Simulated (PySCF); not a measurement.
## NMR shielding calculation, with input and output: C$_{5}$H$_{8}$NP

System: C$_{5}$H$_{8}$NP.
Method: GIAO PBE0/pcSseg-1 NMR shielding, non-relativistic, gas phase (PySCF 2.14.0).

The geometry comes from this level: GFN2-xTB, MD frame at 425 fs, 200 K. It belongs to a series of runs on one base structure; here: MD frame at 425 fs, 200 K. Figures and captions count atoms from 1; the log counts them from 0 in places.

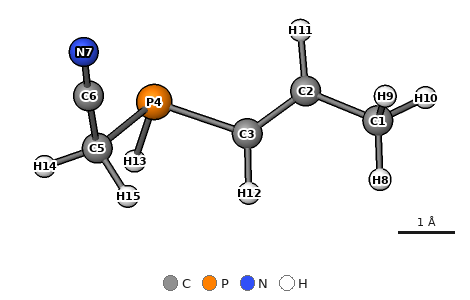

Figure 1. The input geometry (ball-and-stick view, seen at a tilt; atoms are numbered from 1 in the order of the input).

Key numbers:

```tsv
quantity	value
outcome	converged
total energy	−590.921316 hartree
HOMO	−7.47 eV
LUMO	−0.82 eV
dipole moment	4.45 D
isotropic shielding, C	29.8 to 173.0 ppm
isotropic shielding, P	377.8 ppm
isotropic shielding, N	−33.9 ppm
isotropic shielding, H	24.5 to 30.1 ppm
hardware	1 CPU thread, shared host
wall time	20 s
peak memory	0.75 GiB
```

The input:
```
{"job": {"kind": "nmr", "xc": "PBE0", "basis": "pcSseg-1", "pop": false}, "charge": 0, "multiplicity": 1}
C      2.505600     0.703200    -0.389200
C      1.176600     0.410900    -1.076200
C      0.347600    -0.545800    -0.675700
P     -1.362100    -0.855500    -1.308300
C     -2.308100    -0.770800     0.391600
C     -2.773600     0.570400     0.593700
N     -3.111300     1.658000     0.704600
H      2.781400    -0.037800     0.327800
H      2.444100     1.706500     0.075500
H      3.292400     0.900700    -1.077100
H      0.844200     1.146200    -1.828700
H      0.602200    -1.233000     0.129300
H     -1.385300    -2.289300    -1.255700
H     -3.120700    -1.493800     0.374800
H     -1.605100    -1.095100     1.127800
```

The first line tells a small driver script what to run in PySCF; the rest is the geometry in Å.

Launch command:
```bash
OMP_NUM_THREADS=1 python <driver script> task.json out
```

Output:
```
coarse grid: 13080 points
cycle   1  E = -590.8164574736  dE =  6.759e-01  |g| = 4.905e-01  |ddm| = 3.547e+00
cycle   2  E = -590.6766575483  dE =  1.398e-01  |g| = 9.339e-01  |ddm| = 1.213e+00
cycle   3  E = -590.8733059060  dE = -1.966e-01  |g| = 1.565e-01  |ddm| = 8.103e-01
cycle   4  E = -590.8787016000  dE = -5.396e-03  |g| = 3.924e-02  |ddm| = 1.411e-01
cycle   5  E = -590.8790512714  dE = -3.497e-04  |g| = 1.191e-02  |ddm| = 5.646e-02
cycle   6  E = -590.8790858859  dE = -3.461e-05  |g| = 4.290e-03  |ddm| = 1.635e-02
cycle   7  E = -590.8790903849  dE = -4.499e-06  |g| = 1.185e-03  |ddm| = 4.567e-03
final grid: 121936 points
cycle   8  E = -590.9212993196  dE = -2.764e-05  |g| = 7.999e-03  |ddm| = 2.898e-02
cycle   9  E = -590.9212912299  dE =  8.090e-06  |g| = 9.705e-03  |ddm| = 1.672e-02
cycle  10  E = -590.9213161397  dE = -2.491e-05  |g| = 1.173e-03  |ddm| = 9.967e-03
cycle  11  E = -590.9213164719  dE = -3.321e-07  |g| = 2.766e-04  |ddm| = 1.070e-03
cycle  12  E = -590.9213164893  dE = -1.742e-08  |g| = 1.124e-04  |ddm| = 3.888e-04
cycle  13  E = -590.9213164912  dE = -1.916e-09  |g| = 6.565e-05  |ddm| = 1.208e-04
cycle  14  E = -590.9213164921  dE = -9.304e-10  |g| = 1.002e-05  |ddm| = 5.174e-05
```

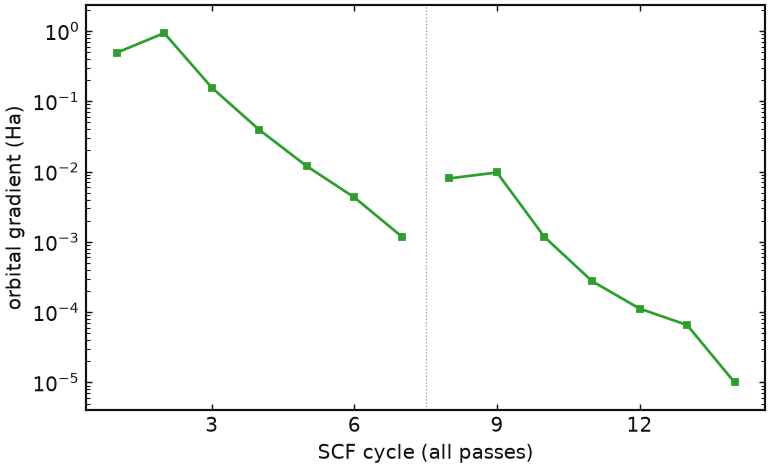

Figure 2. Convergence of the self-consistent field: orbital gradient against the SCF cycle. The dotted line marks the change from a coarse to the final integration grid. The first 7 cycles use a coarse grid, the final grid takes over at cycle 8, and the field converges after 14 cycles in all.

```
converged SCF energy = -590.9213164921

GIAO shielding tensors (ppm)
atom      isotropic    diamagn.    paramagn.     s11        s22        s33       span
  0 C      162.858     247.027     -84.169    143.609    153.413    191.552     47.943
  1 C       29.779     256.442    -226.663    -92.937     31.175    151.099    244.037
  2 C       54.904     264.116    -209.212    -44.061     58.612    150.161    194.221
  3 P      377.840     965.188    -587.349    281.810    399.591    452.119    170.309
  4 C      173.010     255.797     -82.787    163.438    174.805    180.788     17.351
  5 C       63.865     260.712    -196.847    -57.044    -43.579    292.219    349.263
  6 N      -33.873     340.101    -373.974   -210.377   -188.059    296.816    507.193
  7 H       30.149      30.852      -0.703     26.352     29.480     34.614      8.261
  8 H       29.223      29.749      -0.526     25.571     27.273     34.825      9.254
  9 H       30.134      28.020       2.114     26.656     27.657     36.089      9.434
 10 H       24.530      32.148      -7.618     22.349     23.240     28.001      5.652
 11 H       25.120      35.534     -10.414     21.999     23.292     30.070      8.070
 12 H       26.945      28.959      -2.014     22.699     25.745     32.390      9.692
 13 H       29.630      27.353       2.277     24.218     28.021     36.652     12.435
 14 H       29.865      33.729      -3.863     25.688     29.072     34.836      9.148
```

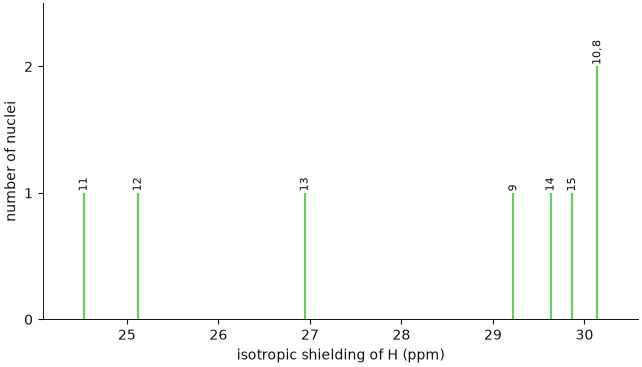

Figure 3. Isotropic shieldings of the hydrogen nuclei in this fixed geometry, labelled by atom number; shielding grows to the right, so chemical shift grows to the left. The least shielded is H11 (24.5 ppm), the most shielded H8 (30.1 ppm).

Hardware: one thread of Intel Xeon Platinum 8488C. The machine was shared with other jobs.
